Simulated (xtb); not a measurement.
Run report: GeBAsH₅O, geometry relaxation (part 1 of 4)

GeBAsH₅O, multiplicity 2, SMILES [GeH2][O]B[AsH2], computed with GFN2-xTB (xtb 6.7.1 later snapshot).

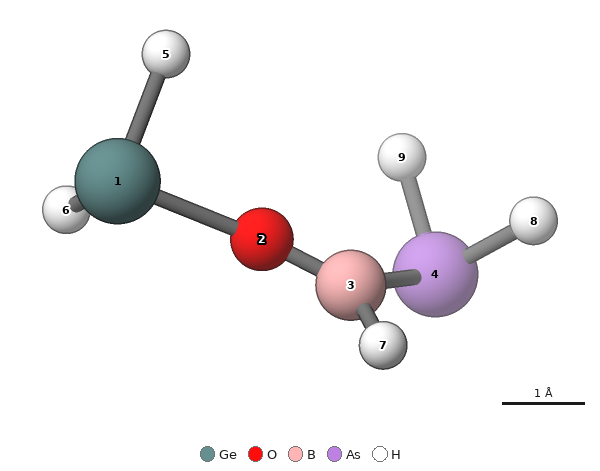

The starting structure (ball-and-stick view, seen at a tilt; atoms are numbered from 1 in the order of the input). Sticks mark near contacts. Bond lengths as drawn: As–B 2.09 Å, As–H 1.52 to 1.58 Å, B–H 1.08 Å, B–O 1.23 Å, Ge–H 1.55 to 1.72 Å and Ge–O 2.00 Å.

### The input (geom.xyz)
```
9

Ge    -1.049600     2.315600     0.123130
O      0.090610     0.700410    -0.188290
B      0.865360    -0.110250    -0.694920
As     1.194160    -1.838110     0.437490
H     -2.382560     1.230470     0.264660
H     -0.655870     2.339690     1.620170
H      1.571970     0.031050    -1.502660
H      0.702120    -2.697460    -0.793670
H     -0.251560    -1.949810     0.887160
```

Hardware: 1 thread of Arm Neoverse V2, 24 GiB of memory available, shared host.

Launched with:
```bash
xtb geom.xyz --ohess vtight --uhf 1 --parallel 1 > out.txt 2> xtb.err
```

### Output
```
* xtb version 6.7.1
   ID    Z sym.   atoms
    1   32 Ge     1
    2    8 O      2
    3    5 B      3
    4   33 As     4
    5    1 H      5-9

           -------------------------------------------------
          |                Calculation Setup                |
           -------------------------------------------------

          program call               : xtb geom.xyz --ohess vtight --uhf 1 --parallel 1
          coordinate file            : geom.xyz
          omp threads                :                     1

           -------------------------------------------------
          |                 G F N 2 - x T B                 |
           -------------------------------------------------

      * Hamiltonian:
        H0-scaling (s, p, d)           1.850000    2.230000    2.230000
        zeta-weighting                 0.500000
      * Dispersion:
        s8                             2.700000
        a1                             0.520000
        a2                             5.000000
        s9                             5.000000
      * Repulsion:
        kExp                           1.500000    1.000000
        rExp                           1.000000
      * Coulomb:
        alpha                          2.000000
        third order                    shell-resolved
        anisotropic                    true
        a3                             3.000000
        a5                             4.000000
        cn-shift                       1.200000
        cn-exp                         4.000000
        max-rad                        5.000000

          ...................................................
          :                      SETUP                      :
          :.................................................:
          :  # basis functions                  33          :
          :  # atomic orbitals                  31          :
          :  # shells                           15          :
          :  # electrons                        23          :
          :  max. iterations                   250          :
          :  Hamiltonian                  GFN2-xTB          :
          :  restarted?                      false          :
          :  GBSA solvation                  false          :
          :  PC potential                    false          :
          :  electronic temp.          300.0000000     K    :
          :  accuracy                    1.0000000          :
          :  -> integral cutoff          0.2500000E+02      :
          :  -> integral neglect         0.1000000E-07      :
          :  -> SCF convergence          0.1000000E-05 Eh   :
          :  -> wf. convergence          0.1000000E-03 e    :
          :  Broyden damping             0.4000000          :
          :  net charge                          0          :
          :  unpaired electrons                  1          :
          ...................................................

 iter      E             dE          RMSdq      gap      omega  full diag
   1    -11.6767821 -0.116768E+02  0.895E+00    2.04       0.0  T
   2    -11.6774371 -0.655068E-03  0.129E+01    0.09       1.0  T
   3    -12.1250844 -0.447647E+00  0.858E+00    2.49       1.0  T
   4    -12.1204290  0.465543E-02  0.853E+00    2.60       1.0  T
   5    -12.1424705 -0.220416E-01  0.588E+00    2.80       1.0  T
   6    -12.1922620 -0.497914E-01  0.425E+00    3.62       1.0  T
   7    -12.2087158 -0.164539E-01  0.338E+00    3.62       1.0  T
   8    -12.2266703 -0.179544E-01  0.114E+00    3.66       1.0  T
   9    -12.2276769 -0.100665E-02  0.529E-01    3.68       1.0  T
  10    -12.2278518 -0.174871E-03  0.312E-01    3.70       1.0  T
  11    -12.2278851 -0.332830E-04  0.209E-01    3.71       1.0  T
  12    -12.2279775 -0.924573E-04  0.104E-01    3.71       1.0  T
  13    -12.2280017 -0.241428E-04  0.222E-02    3.71       1.5  T
  14    -12.2280027 -0.969735E-06  0.594E-03    3.71       5.6  T
  15    -12.2280027 -0.570829E-08  0.495E-03    3.71       6.7  T
  16    -12.2280027 -0.580620E-07  0.367E-04    3.71      90.8  T
  17    -12.2280027 -0.511037E-09  0.118E-04    3.71     282.5  T

   *** convergence criteria satisfied after 17 iterations ***

         #    Occupation            Energy/Eh            Energy/eV
      -------------------------------------------------------------
         1        2.0000           -0.6891850             -18.7537
       ...           ...                  ...                  ...
         6        2.0000           -0.5120469             -13.9335
         7        2.0000           -0.4717852             -12.8379
         8        2.0000           -0.4363502             -11.8737
         9        2.0000           -0.4285852             -11.6624
        10        2.0000           -0.4041351             -10.9971
        11        2.0000           -0.3713193             -10.1041
        12        1.0000           -0.3467396              -9.4353 (HOMO)
        13                         -0.2102753              -5.7219 (LUMO)
        14                         -0.1932285              -5.2580
        15                         -0.1863845              -5.0718
        16                         -0.1520019              -4.1362
        17                         -0.1098079              -2.9880
       ...                                ...                  ...
        31                          0.9351079              25.4456
      -------------------------------------------------------------
                  HL-Gap            0.1364642 Eh            3.7134 eV
             Fermi-level           -0.3187684 Eh           -8.6741 eV

 SCC (total)                   0 d,  0 h,  0 min,  0.005 sec
 SCC setup                      ...        0 min,  0.000 sec (  1.102%)
 Dispersion                     ...        0 min,  0.000 sec (  0.530%)
 classical contributions        ...        0 min,  0.000 sec (  0.104%)
 integral evaluation            ...        0 min,  0.001 sec ( 11.816%)
 iterations                     ...        0 min,  0.003 sec ( 64.898%)
 molecular gradient             ...        0 min,  0.001 sec ( 19.615%)
 printout                       ...        0 min,  0.000 sec (  1.729%)

         :::::::::::::::::::::::::::::::::::::::::::::::::::::
         ::                     SUMMARY                     ::
         :::::::::::::::::::::::::::::::::::::::::::::::::::::
         :: total energy             -12.149474425901 Eh    ::
         :: gradient norm              0.102701993411 Eh/a0 ::
         :: HOMO-LUMO gap              3.713381069631 eV    ::
         ::.................................................::
         :: SCC energy               -12.227998050361 Eh    ::
         :: -> isotropic ES            0.028098244784 Eh    ::
         :: -> anisotropic ES         -0.002051589493 Eh    ::
         :: -> anisotropic XC          0.000458443409 Eh    ::
         :: -> dispersion             -0.005693915822 Eh    ::
         :: repulsion energy           0.078523624460 Eh    ::
         :: add. restraining           0.000000000000 Eh    ::
         :: total charge              -0.000000000000 e     ::
         :::::::::::::::::::::::::::::::::::::::::::::::::::::

      -----------------------------------------------------------
     |                   =====================                   |
     |                        A N C O P T                        |
     |                   =====================                   |
     |               Approximate Normal Coordinate               |
     |                Rational Function Optimizer                |
      -----------------------------------------------------------

          ...................................................
          :                      SETUP                      :
          :.................................................:
          :   optimization level         verytight          :
          :   max. optcycles                   200          :
          :   ANC micro-cycles                  20          :
          :   degrees of freedom                21          :
          :.................................................:
          :   RF solver                   davidson          :
          :   write xtbopt.log                true          :
          :   linear?                        false          :
          :   energy convergence         0.1000000E-06 Eh   :
          :   grad. convergence          0.2000000E-03 Eh/α :
          :   maximum RF displ.          1.0000000          :
          :   Hlow (freq-cutoff)         0.1000000E-01      :
          :   Hmax (freq-cutoff)         5.0000000          :
          :   S6 in model hess.         20.0000000          :
          ...................................................

generating ANC from exact Hessian ...
Using Lindh-Hessian (1995)
 Shifting diagonal of input Hessian by    1.0256974493720504E-002
 Lowest  eigenvalues of input Hessian
    0.010000    0.010087    0.000000    0.000000    0.000000    0.000000
    0.000000    0.000000    0.011444    0.011962    0.012901    0.013458
    0.014248    0.016338    0.017055    0.019008    0.024009    0.057752
 Highest eigenvalues
    0.307463    0.356595    0.406681    0.418141    0.927466    2.040994

........................................................................
.............................. CYCLE    1 ..............................
........................................................................

 iter      E             dE          RMSdq      gap      omega  full diag
   1    -12.2280027 -0.122280E+02  0.109E-04    3.71       0.0  T
   2    -12.2280027  0.180457E-09  0.216E-04    3.71     154.0  T
   3    -12.2280027 -0.188843E-09  0.626E-05    3.71     532.1  T
     SCC iter.                  ...        0 min,  0.001 sec
     gradient                   ...        0 min,  0.001 sec
 * total energy  :   -12.1494744 Eh     change       -0.1321609E-11 Eh
   gradient norm :     0.1027026 Eh/α   predicted     0.0000000E+00 (-100.00%)
   displ. norm   :     0.4984984 α      lambda       -0.2524349E-01
   maximum displ.:     0.3331666 α      in ANC's #10, #9, #11, ...

........................................................................
.............................. CYCLE    2 ..............................
........................................................................

 iter      E             dE          RMSdq      gap      omega  full diag
   1    -12.2117068 -0.122117E+02  0.227E+00    3.48       0.0  T
   2    -12.1890463  0.226605E-01  0.231E+00    3.70       1.0  T
   3    -12.1998725 -0.108262E-01  0.224E+00    3.37       1.0  T
   4    -12.2153825 -0.155100E-01  0.196E-01    3.61       1.0  T
   5    -12.2154123 -0.297402E-04  0.190E-01    3.58       1.0  T
   6    -12.2154855 -0.732502E-04  0.757E-02    3.59       1.0  T
   7    -12.2154696  0.159721E-04  0.534E-02    3.60       1.0  T
   8    -12.2154891 -0.195271E-04  0.101E-02    3.59       3.3  T
   9    -12.2154892 -0.819192E-07  0.322E-03    3.59      10.3  T
  10    -12.2154892 -0.111865E-07  0.148E-03    3.59      22.5  T
  11    -12.2154892 -0.147101E-08  0.511E-04    3.59      65.3  T
  12    -12.2154892 -0.133111E-09  0.136E-04    3.59     244.6  T
     SCC iter.                  ...        0 min,  0.002 sec
     gradient                   ...        0 min,  0.001 sec
 * total energy  :   -12.1600651 Eh     change       -0.1059066E-01 Eh
   gradient norm :     0.0294118 Eh/α   predicted    -0.1575825E-01 (  48.79%)
   displ. norm   :     0.4175668 α      lambda       -0.1039405E-01
   maximum displ.:     0.3062439 α      in ANC's #9, #10, #11, ...

........................................................................
.............................. CYCLE    3 ..............................
........................................................................

 iter      E             dE          RMSdq      gap      omega  full diag
   1    -12.2191010 -0.122191E+02  0.164E+00    3.47       0.0  T
   2    -12.2132955  0.580547E-02  0.155E+00    3.57       1.0  T
   3    -12.2141933 -0.897831E-03  0.134E+00    3.35       1.0  T
   4    -12.2197175 -0.552419E-02  0.242E-01    3.54       1.0  T
   5    -12.2200668 -0.349272E-03  0.224E-01    3.47       1.0  T
   6    -12.2202475 -0.180669E-03  0.721E-02    3.49       1.0  T
   7    -12.2202519 -0.444253E-05  0.214E-02    3.49       1.6  T
   8    -12.2202536 -0.165851E-05  0.390E-03    3.49       8.6  T
   9    -12.2202536 -0.835513E-08  0.111E-03    3.49      30.1  T
  10    -12.2202536 -0.497522E-10  0.412E-04    3.49      80.9  T
  11    -12.2202536 -0.307123E-09  0.170E-04    3.49     196.2  T
     SCC iter.                  ...        0 min,  0.002 sec
     gradient                   ...        0 min,  0.001 sec
 * total energy  :   -12.1616145 Eh     change       -0.1549402E-02 Eh
   gradient norm :     0.0250330 Eh/α   predicted    -0.6103185E-02 ( 293.91%)
   displ. norm   :     0.2734202 α      lambda       -0.4594993E-02
   maximum displ.:     0.2196298 α      in ANC's #9, #10, #2, ...

........................................................................
.............................. CYCLE    4 ..............................
........................................................................

 iter      E             dE          RMSdq      gap      omega  full diag
   1    -12.2228696 -0.122229E+02  0.866E-01    3.57       0.0  T
   2    -12.2229153 -0.457443E-04  0.525E-01    3.58       1.0  T
   3    -12.2227283  0.187037E-03  0.171E-01    3.54       1.0  T
   4    -12.2228578 -0.129467E-03  0.139E-01    3.58       1.0  T
   5    -12.2229037 -0.459760E-04  0.567E-02    3.58       1.0  T
   6    -12.2229245 -0.207716E-04  0.181E-02    3.57       1.8  T
   7    -12.2229248 -0.325750E-06  0.770E-03    3.57       4.3  T
   8    -12.2229249 -0.447050E-07  0.213E-03    3.57      15.7  T
   9    -12.2229249 -0.726205E-08  0.160E-03    3.57      20.9  T
  10    -12.2229249 -0.561465E-08  0.285E-04    3.57     117.0  T
  11    -12.2229249 -0.182128E-09  0.522E-05    3.57     638.6  T
     SCC iter.                  ...        0 min,  0.002 sec
     gradient                   ...        0 min,  0.001 sec
 * total energy  :   -12.1636472 Eh     change       -0.2032663E-02 Eh
   gradient norm :     0.0127158 Eh/α   predicted    -0.2469252E-02 (  21.48%)
   displ. norm   :     0.2137027 α      lambda       -0.1405893E-02
   maximum displ.:     0.1627340 α      in ANC's #10, #8, #5, ...

........................................................................
.............................. CYCLE    5 ..............................
........................................................................

 iter      E             dE          RMSdq      gap      omega  full diag
   1    -12.2226060 -0.122226E+02  0.567E-01    3.52       0.0  T
   2    -12.2218575  0.748497E-03  0.494E-01    3.58       1.0  T
   3    -12.2217344  0.123055E-03  0.534E-01    3.49       1.0  T
   4    -12.2227375 -0.100303E-02  0.787E-02    3.54       1.0  T
   5    -12.2227411 -0.358217E-05  0.529E-02    3.54       1.0  T
   6    -12.2227518 -0.107912E-04  0.125E-02    3.53       2.7  T
   7    -12.2227524 -0.559960E-06  0.329E-03    3.54      10.1  T
   8    -12.2227524 -0.385682E-07  0.840E-04    3.54      39.7  T
   9    -12.2227524 -0.200597E-09  0.336E-04    3.54      99.3  T
     SCC iter.                  ...        0 min,  0.001 sec
     gradient                   ...        0 min,  0.001 sec
 * total energy  :   -12.1638276 Eh     change       -0.1804005E-03 Eh
   gradient norm :     0.0132668 Eh/α   predicted    -0.7350476E-03 ( 307.45%)
   displ. norm   :     0.1022175 α      lambda       -0.7760994E-03
   maximum displ.:     0.0582715 α      in ANC's #8, #11, #10, ...

........................................................................
.............................. CYCLE    6 ..............................
........................................................................

 iter      E             dE          RMSdq      gap      omega  full diag
   1    -12.2229686 -0.122230E+02  0.348E-01    3.51       0.0  T
   2    -12.2226170  0.351594E-03  0.340E-01    3.55       1.0  T
   3    -12.2227793 -0.162223E-03  0.285E-01    3.49       1.0  T
   4    -12.2230337 -0.254395E-03  0.443E-02    3.53       1.0  T
   5    -12.2230454 -0.117138E-04  0.150E-02    3.52       2.2  T
   6    -12.2230461 -0.721992E-06  0.490E-03    3.52       6.8  T
   7    -12.2230462 -0.944000E-07  0.289E-03    3.52      11.5  T
   8    -12.2230462 -0.430151E-07  0.697E-04    3.52      47.8  T
   9    -12.2230462 -0.189305E-09  0.525E-04    3.52      63.6  T
     SCC iter.                  ...        0 min,  0.002 sec
     gradient                   ...        0 min,  0.001 sec
 * total energy  :   -12.1642968 Eh     change       -0.4692667E-03 Eh
   gradient norm :     0.0071903 Eh/α   predicted    -0.3921056E-03 ( -16.44%)
   displ. norm   :     0.0614128 α      lambda       -0.1787567E-03
   maximum displ.:     0.0252988 α      in ANC's #5, #10, #2, ...

........................................................................
.............................. CYCLE    7 ..............................
........................................................................
```

Timing: the xtb run behind this (9 atoms in its input) needed 0.24 s of wall time on one thread of Arm Neoverse V2. The machine was shared, so the time is rough.
